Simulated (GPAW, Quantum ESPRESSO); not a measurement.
# Sn K-edge XANES of SnO2 (Cassiterite, P4_2/mnm), part 3 of 4

Do two independent programs agree on the Sn K edge of SnO2 (Cassiterite, P4_2/mnm)? The same cell and functional are run with XSpectra and with GPAW.

Quantum ESPRESSO 7.5 and GPAW 26.7.0; core-hole supercells, plane-wave PAW PBE.

So far. Step 7 (Spectrum with FCH, Sn atom 1 (Quantum ESPRESSO)): Main maxima below 30 eV (height): 8.8 eV (1.40).  Step 9 (Excitation energy, Sn atom 1 (Quantum ESPRESSO)): The total-energy difference is 29327.7 eV, raw.

## 10. Ground state of the crystal (GPAW)

Level of this step: plane-wave PAW DFT, PBE, self-consistent field (GPAW).

The second program starts from its own ground state, on the same cell and functional.

scf.py

```python
import numpy as np
from ase import Atoms
from ase.parallel import parprint, paropen
from gpaw import GPAW, PW, FermiDirac, Mixer, MixerDif, setup_paths
from gpaw.test import gen
setup_paths.insert(0, '.')
gen('Sn', name='nch1s', xcname='PBE', corehole=(1, 0, 0), write_xml=True)
from gpaw.mpi import world
world.barrier()

atoms = Atoms('Sn2O4',
    cell=[[4.738, 0, 0],
     [0, 4.738, 0],
     [0, 0, 3.1865]],
    scaled_positions=[[0.5, 0.5, 0.5],
     [0, 0, 0],
     [0.8071, 0.1929, 0.5],
     [0.6929, 0.6929, 0],
     [0.1929, 0.8071, 0.5],
     [0.3071, 0.3071, 0]],
    pbc=True)
atoms.calc = calc = GPAW(legacy_gpaw=True, mode=PW(500, force_complex_dtype=True), xc='PBE', setups={0: 'nch1s'},
    kpts={'size': (5, 5, 8), 'gamma': True}, occupations=FermiDirac(0.05),
    charge=0, mixer=Mixer(0.1, 5, 50), maxiter=150,
    convergence={'density': 0.0001, 'eigenstates': 1e-6}, txt='scf.txt')
energy = atoms.get_potential_energy() + calc.get_reference_energy()
ef = calc.get_fermi_level()
out = dict(energy=energy, fermi=ef, forces=atoms.get_forces().tolist())
parprint(f'all-electron energy {energy:.4f} eV, Fermi level {ef:.4f} eV')
ev = np.array([[calc.get_eigenvalues(k, s) for k in range(len(calc.get_ibz_k_points()))] for s in range(calc.get_number_of_spins())])
out['homo'], out['lumo'], out['counts'] = ev[ev < ef].max(), ev[ev > ef].min(), sorted(set((ev < ef).sum((0, 2)).tolist()))
out['filled'] = (ev[:, 0] < ef).sum(1).tolist()
import json
with paropen('out.json', 'w') as f:
    json.dump(out, f)
```

Started as:

```
$ OMP_NUM_THREADS=1 mpirun -n 4 gpaw python scf.py
```

Numbers of over 12 decimals in the logs are rounded to 6 here.

Output:

```text
Input parameters:
  convergence: {density: 0.0001,
                eigenstates: 1e-06}
  kpts: {gamma: True,
         size: (5, 5, 8)}
  maxiter: 150
  mixer: {backend: pulay,
          beta: 0.1,
          method: separate,
          nmaxold: 5,
          weight: 50}
  mode: {ecut: 500.0,
         force_complex_dtype: True,
         name: pw}
  occupations: {fixmagmom: False,
                name: fermi-dirac,
[...]
*s    :     0.612746
5p(2) :    -0.135833     1.023022
*p    :     0.864167
4d(10):    -0.949780     0.212469
*d    :     0.050220
--------------------------------

Diagonalizing with gridspacing h=0.050

state   all-electron     PAW
-------------------------------
5s:      -0.387254    -0.387773
5p:      -0.135833    -0.136448
4d:      -0.949780    -0.950687
*f:                    0.064549
-------------------------------
all-electron energy -344221.8430 eV, Fermi level 6.7282 eV
[key lines of the parts left out:]
Converged after 12 iterations.
Dipole moment: (0.000000, 0.000000, -0.000000) |e|*Ang
Free energy:    -37.045725
Fermi level: 6.72820
```

The mesh shows a gap of 1.28 eV, so the hole is first treated in a charged cell, without the excited electron.

## 11. Spectrum without a core hole, Sn atom 1 (GPAW)

Without a hole the spectrum is the empty density of states of the right symmetry on the absorber, weighted by matrix elements. It needs only the small cell and serves as the baseline. The data set with a hole of occupation 0 only carries the core orbital.

xas.py

```python
import numpy as np
from ase import Atoms
from ase.parallel import parprint, paropen
from gpaw import GPAW, PW, FermiDirac, Mixer, MixerDif, setup_paths
from gpaw.test import gen
setup_paths.insert(0, '.')
gen('Sn', name='nch1s', xcname='PBE', corehole=(1, 0, 0), write_xml=True)
from gpaw.mpi import world
world.barrier()

atoms = Atoms('Sn2O4',
    cell=[[4.738, 0, 0],
     [0, 4.738, 0],
     [0, 0, 3.1865]],
    scaled_positions=[[0.5, 0.5, 0.5],
     [0, 0, 0],
     [0.8071, 0.1929, 0.5],
     [0.6929, 0.6929, 0],
     [0.1929, 0.8071, 0.5],
     [0.3071, 0.3071, 0]],
    pbc=True)
atoms.calc = calc = GPAW(legacy_gpaw=True, mode=PW(500, force_complex_dtype=True), xc='PBE', setups={0: 'nch1s'},
    kpts={'size': (5, 5, 8), 'gamma': True}, occupations=FermiDirac(0.02),
    charge=0, mixer=Mixer(0.1, 5, 50), maxiter=150,
    convergence={'density': 0.0001, 'eigenstates': 1e-6}, txt='scf.txt')
energy = atoms.get_potential_energy() + calc.get_reference_energy()
ef = calc.get_fermi_level()
out = dict(energy=energy, fermi=ef, forces=atoms.get_forces().tolist())
parprint(f'all-electron energy {energy:.4f} eV, Fermi level {ef:.4f} eV')
ev = np.array([[calc.get_eigenvalues(k, s) for k in range(len(calc.get_ibz_k_points()))] for s in range(calc.get_number_of_spins())])
out['homo'], out['lumo'], out['counts'] = ev[ev < ef].max(), ev[ev > ef].min(), sorted(set((ev < ef).sum((0, 2)).tolist()))
out['filled'] = (ev[:, 0] < ef).sum(1).tolist()

from ase.units import Ha
from gpaw.xas import dipole_matrix_elements
nb = int(calc.get_number_of_electrons() / 2) + 46
top, nb = nb, nb + 8 + nb // 12
nscf = calc.fixed_density(kpts={'size': (5, 5, 7), 'gamma': True}, nbands=nb,
    convergence={'bands': top, 'eigenstates': 5e-3}, maxiter=60, txt='nscf.txt')
cell = atoms.cell.array
ops = [cell.T @ U.T @ np.linalg.inv(cell.T) for U in nscf.wfs.kd.symmetry.op_scc]
filled = [26]  # bands filled in the ground state, by spin
E = np.arange(-25, 34, 0.1)
fwhm = np.interp(E, [4, 25], [8.49, 8.49])
Y, X, zero, highest = 0, 0, 1e9, 1e9
for spin in range(nscf.get_number_of_spins()):
    wfs = nscf.wfs
    mine = wfs.bd.get_slice()  # this rank's bands
    A = dipole_matrix_elements(wfs.setups[0])
    eps = np.zeros((wfs.kd.nibzkpts, nb))
    d = np.zeros((3, A.shape[1], wfs.kd.nibzkpts, nb), complex)
    for kpt in wfs.kpt_u:
        if kpt.s == spin and 0 in kpt.P_ani:
            eps[kpt.k, mine] = kpt.eps_n * Ha
            d[:, :, kpt.k, mine] = (kpt.weight * wfs.nspins / 2) ** 0.5 * np.inner(A, kpt.P_ani[0])
    world.sum(eps)
    world.sum(d)
    T = np.einsum('amkn,bmkn->abkn', d, d.conj()).real
    T = sum(np.einsum('ai,ijkn,bj->abkn', R, T, R) for R in ops) / len(ops)
    empty = np.ones_like(eps, bool) & (np.arange(nb) >= filled[spin])
    zero, highest = min(zero, eps[empty].min()), min(highest, eps[:, top - 1].min())
    lines = [(eps, T, empty)] if spin == 0 else lines + [(eps, T, empty)]
for eps, T, empty in lines:
    f = np.einsum('aakn->akn', T).reshape(3, -1)
    x = eps.ravel() - zero
    w = np.interp(x, E, fwhm) / 2.35482
    g = np.exp(-0.5 * ((E[:, None] - x) / w) ** 2) / (w * (2 * np.pi) ** 0.5)
    Y = Y + (f * empty.ravel()) @ g.T
    X = X + (f * ~empty.ravel()) @ g.T
out.update(E=E.round(2).tolist(), xas=Y.tolist(), xes=X.tolist(), zero=zero, valid=highest - zero, nk=len(eps), nb=nb)
for i in range(0, len(E), 10):
    parprint(f'{E[i]:7.2f}', *(f'{v:10.3e}' for v in Y[:, i]))
import json
with paropen('out.json', 'w') as f:
    json.dump(out, f)
```

Started as:

```
$ OMP_NUM_THREADS=1 mpirun -n 4 gpaw python xas.py
```

Output:

```text
Input parameters:
  convergence: {density: 0.0001,
                eigenstates: 1e-06}
  kpts: {gamma: True,
         size: (5, 5, 8)}
  maxiter: 150
  mixer: {backend: pulay,
          beta: 0.1,
          method: separate,
          nmaxold: 5,
          weight: 50}
  mode: {ecut: 500.0,
         force_complex_dtype: True,
         name: pw}
  occupations: {fixmagmom: False,
                name: fermi-dirac,
[...]
*d    :     0.050220
--------------------------------

Diagonalizing with gridspacing h=0.050

state   all-electron     PAW
-------------------------------
5s:      -0.387254    -0.387773
5p:      -0.135833    -0.136448
4d:      -0.949780    -0.950687
*f:                    0.064549
-------------------------------
all-electron energy -344221.8430 eV, Fermi level 6.8908 eV
[...]
32.00  1.190e-08  1.190e-08  9.197e-09
  33.00  1.117e-08  1.117e-08  8.423e-09
[key lines of the parts left out:]
Converged after 12 iterations.
Dipole moment: (0.000000, 0.000000, -0.000000) |e|*Ang
Free energy:    -37.045725
Fermi level: 6.89082
```

The Sn K spectrum, Sn atom 1, no core hole (energy from the lowest empty level; intensity scaled to a mean of 1 over the first 20 eV; polarised curves are means over the symmetry-equivalent atoms):

```tsv
E (eV)	isotropic	ε ⊥ c	ε ∥ c
-2.0	0.04	0.04	0.03
-0.5	0.09	0.10	0.06
1.0	0.18	0.21	0.12
2.5	0.34	0.39	0.24
4.0	0.57	0.65	0.42
5.5	0.86	0.94	0.69
7.0	1.16	1.23	1.02
8.5	1.40	1.43	1.34
10.0	1.54	1.51	1.59
11.5	1.53	1.47	1.67
13.0	1.42	1.33	1.60
14.5	1.25	1.16	1.42
16.0	1.08	1.01	1.21
17.5	0.94	0.89	1.04
19.0	0.84	0.80	0.91
20.5	0.77	0.74	0.83
22.0	0.73	0.71	0.77
23.5	0.72	0.71	0.73
25.0	0.71	0.72	0.71
26.5	0.71	0.72	0.68
28.0	0.68	0.70	0.63
29.5	0.63	0.66	0.57
31.0	0.57	0.61	0.49
```

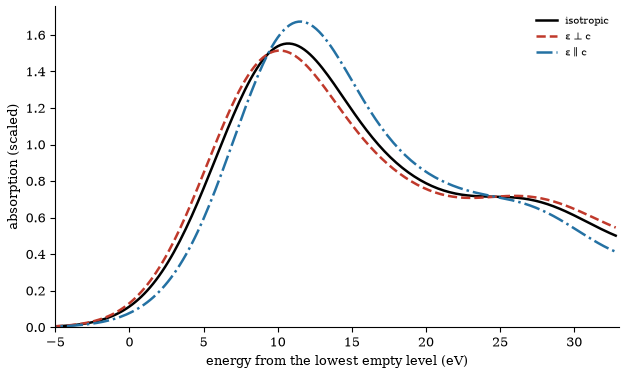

The Sn K edge, Sn atom 1, no core hole: main maxima at 10.8 eV.

Main maxima below 30 eV (height): 10.8 eV (1.55). 

The same matrix elements for filled bands give the Sn K emission of Sn atom 1 (ground-state approximation; energy from the lowest empty level, largest value 1):

```tsv
E (eV)	emission
-24.0	0.05
-22.5	0.08
-21.0	0.11
-19.5	0.13
-18.0	0.14
-16.5	0.14
-15.0	0.13
-13.5	0.16
-12.0	0.25
-10.5	0.41
-9.0	0.62
-7.5	0.84
-6.0	0.98
-4.5	0.98
-3.0	0.85
-1.5	0.63
0.0	0.40
1.5	0.22
3.0	0.10
```

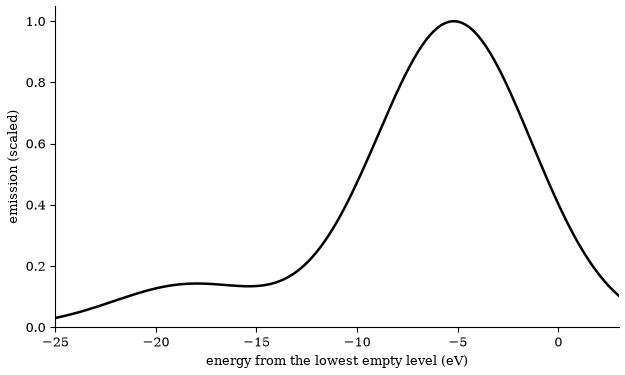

X-ray emission from the filled bands.

Emission maxima: -5.2 eV (1.00).

## 12. Supercell without a hole, the energy reference (GPAW)

Total energies of two programs can't be mixed, so the cell and mesh of GPAW's hole run get a reference energy of their own.

scf.py: that of step 10 with these lines changed.

```diff
@@ -10,15 +10,21 @@
 
-atoms = Atoms('Sn2O4',
-    cell=[[4.738, 0, 0],
-     [0, 4.738, 0],
-     [0, 0, 3.1865]],
-    scaled_positions=[[0.5, 0.5, 0.5],
+atoms = Atoms('Sn4O8',
+    cell=[[4.738, 0, 3.1865],
+     [0, 4.738, 3.1865],
+     [0, -4.738, 3.1865]],
+    scaled_positions=[[0.5, 0.25, 0.75],
+     [0.5, 0.75, 0.25],
      [0, 0, 0],
-     [0.8071, 0.1929, 0.5],
-     [0.6929, 0.6929, 0],
-     [0.1929, 0.8071, 0.5],
-     [0.3071, 0.3071, 0]],
+     [0, 0.5, 0.5],
+     [0.8071, 0.9429, 0.75],
+     [0.8071, 0.4429, 0.25],
+     [0.6929, 0, 0.3071],
+     [0.6929, 0.5, 0.8071],
+     [0.1929, 0.5571, 0.75],
+     [0.1929, 0.0571, 0.25],
+     [0.3071, 0, 0.6929],
+     [0.3071, 0.5, 0.1929]],
     pbc=True)
 atoms.calc = calc = GPAW(legacy_gpaw=True, mode=PW(500, force_complex_dtype=True), xc='PBE', setups={0: 'nch1s'},
-    kpts={'size': (5, 5, 8), 'gamma': True}, occupations=FermiDirac(0.05),
+    kpts={'size': (4, 4, 4), 'gamma': True}, occupations=FermiDirac(0.02),
     charge=0, mixer=Mixer(0.1, 5, 50), maxiter=150,
```

Started as:

```
$ OMP_NUM_THREADS=1 mpirun -n 4 gpaw python scf.py
```

Output:

```text
Input parameters:
  convergence: {density: 0.0001,
                eigenstates: 1e-06}
  kpts: {gamma: True,
         size: (4, 4, 4)}
  maxiter: 150
  mixer: {backend: pulay,
          beta: 0.1,
          method: separate,
          nmaxold: 5,
          weight: 50}
  mode: {ecut: 500.0,
         force_complex_dtype: True,
         name: pw}
  occupations: {fixmagmom: False,
                name: fermi-dirac,
[...]
*s    :     0.612746
5p(2) :    -0.135833     1.023022
*p    :     0.864167
4d(10):    -0.949780     0.212469
*d    :     0.050220
--------------------------------

Diagonalizing with gridspacing h=0.050

state   all-electron     PAW
-------------------------------
5s:      -0.387254    -0.387773
5p:      -0.135833    -0.136448
4d:      -0.949780    -0.950687
*f:                    0.064549
-------------------------------
all-electron energy -688443.6872 eV, Fermi level 6.8907 eV
[key lines of the parts left out:]
Converged after 16 iterations.
Dipole moment: (0.000000, -0.000012, -0.000020) |e|*Ang
Free energy:    -74.094187
Fermi level: 6.89067
```

Reference energy: -688443.687 eV with the cores included.

[end of part 3 of 4]

[Banner, clock and machine lines of the logs are left out without a mark of their own.]

[Logs are printed without paths, hosts, clocks, repeated set-up lines and the standing remarks that a program may print on its own settings, such as how far it seeks lower states.]

[Hosts, paths, dates, database ids (printed as entryN), source tags and the programs' standing remarks are cut or masked in the printed files.]

[Lists of maxima count a maximum above −3 eV only where it reaches 4 % of the highest in the window and stands out from its surroundings by 2 % of it (1.5 % where it reaches 55 %); shoulders and weaker maxima are passed over, and of the rest the first, up to two pre-edge ones and the few strongest are named.]
